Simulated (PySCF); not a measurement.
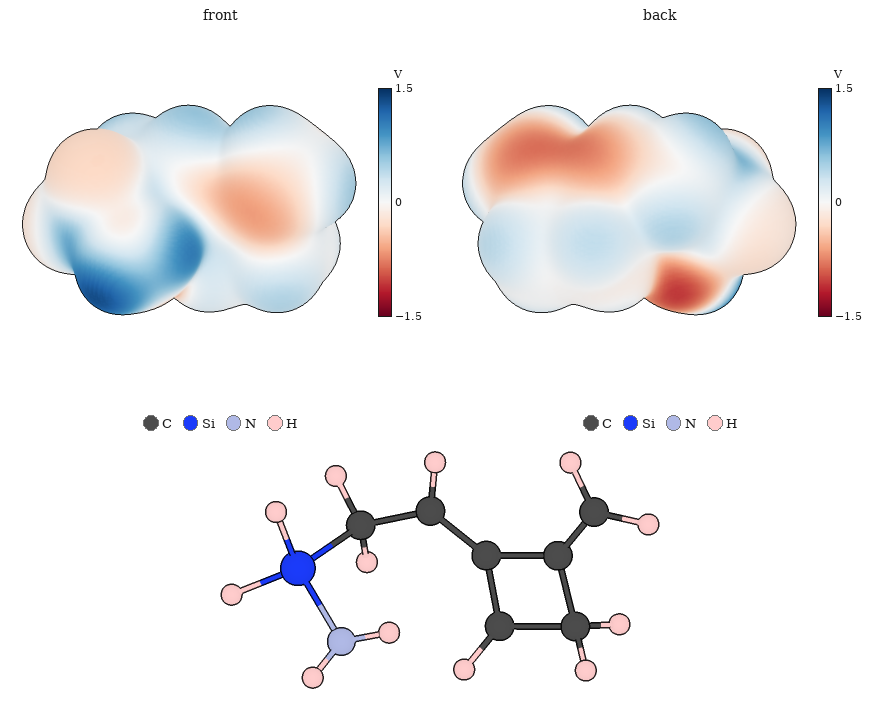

Figure. C$_{7}$H$_{13}$NSi (SMILES C=C1CC/C1=C\C[SiH2]N). The molecular electrostatic potential painted on the density surface at 0.001 e/bohr³, seen from the front and from behind; red is negative and blue positive. The bare structure is drawn below in the same view.

Geometry: PBE0-D3(BJ)/def2-SVP.

Computed with PySCF 2.14.0, PBE0/pcSseg-1, SCF density, gas phase, non-relativistic.

Input file:

```
{"job": {"kind": "nmr", "xc": "PBE0", "basis": "pcSseg-1"}, "charge": 0, "multiplicity": 1}
C     -2.327950     0.642560     1.788235
C     -1.847935     0.309172     0.586224
C     -2.336328     0.524170    -0.838131
C     -1.069051    -0.218045    -1.346589
C     -0.647743    -0.397387     0.100969
C      0.410721    -0.977025     0.689087
C      1.553967    -1.581104    -0.051567
Si     2.934937    -0.299227    -0.236857
N      2.232448     1.122454    -0.940128
H     -3.270583     1.186769     1.891175
H     -1.794087     0.380189     2.705568
H     -3.290425     0.028528    -1.073862
H     -2.411643     1.579573    -1.143238
H     -0.373934     0.385757    -1.949273
H     -1.267209    -1.157728    -1.887780
H      0.468763    -0.958246     1.784186
H      1.251807    -1.895868    -1.063682
H      1.962422    -2.460528     0.473269
H      3.563949    -0.110922     1.116643
H      4.009073    -0.773295    -1.163611
H      2.845271     1.842879    -1.306101
H      1.446856     1.540566    -0.450522
```

Launched as:

```sh
OMP_NUM_THREADS=1 python probes_run.py task.json out
```

### Describe the electrostatic potential map.

The most negative region (about −1.0 V, or −23 kcal/mol for a unit charge) lies over N9, the most positive (about +1.3 V, or +30 kcal/mol for a unit charge) over H21. N9 is a likely acceptor of a hydrogen bond.

The PBE0/pcSseg-1 NMR shielding run behind this (22 atoms in its input) took 60 s on one thread of Arm Neoverse V1, with a peak memory of 1.1 GiB. The host was shared, so the time is rough.
